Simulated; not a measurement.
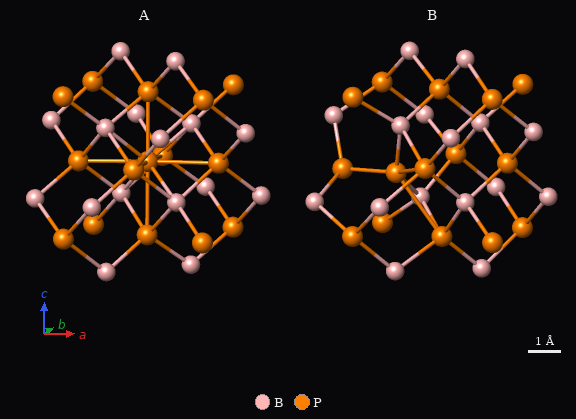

Two geometries of a defect cell of composition B32P33 (cell charge −3), drawn at one scale. One is the start of a relaxation, the other its converged end. Style: ball-and-stick. Shown: the atoms within 4.2 Å of the atom that moves most (axes of the cell of the calculation (origin shifted)), slightly off an axis.

Theory: DFT, PBEsol, PAW, plane waves. (plane-wave cutoff 420 eV; k-point mesh 1 × 1 × 1; mesh shifted by (0.25, 0.25, 0.25); no spin polarisation; atoms relaxed in a fixed cell; force threshold 0.03 eV/Å; at most 80 steps)

Which geometry has the lower energy?

Answer. Structure B is the relaxed one. The atoms of the start lie slightly off their symmetric places, so part of the fall in energy undoes that. The largest move is that of a P atom, 1.30 Å along [−3 −1 −1]. Largest moves by element: P 1.30 Å, B 0.37 Å. The cell doesn't change. Some distances before and after: P–P 2.283 → 3.550 Å, B–P 1.979 → 3.185 Å, B–P 2.010 → 3.165 Å, P–P 3.923 → 2.805 Å. Bonds break, among them: B–P (1.98 → 3.18 Å), P–P (2.28 → 3.55 Å). Bond angles that change, for instance: P–B–P 178.4° → 118.3°, P–B–P 177.8° → 124.2°, P–P–P 90.3° → 143.7°. The energy falls by 5.647 eV per cell of the calculation in 16 geometry steps. Largest force component: 3.2 eV/Å at the start, 0.011 eV/Å at the end. The run took 84 s on 7 threads of Arm Neoverse-V2, peak memory 1.3 GiB.

Limits of the set-up: the cell is charged, on a uniform background, and energies carry no finite-size correction.
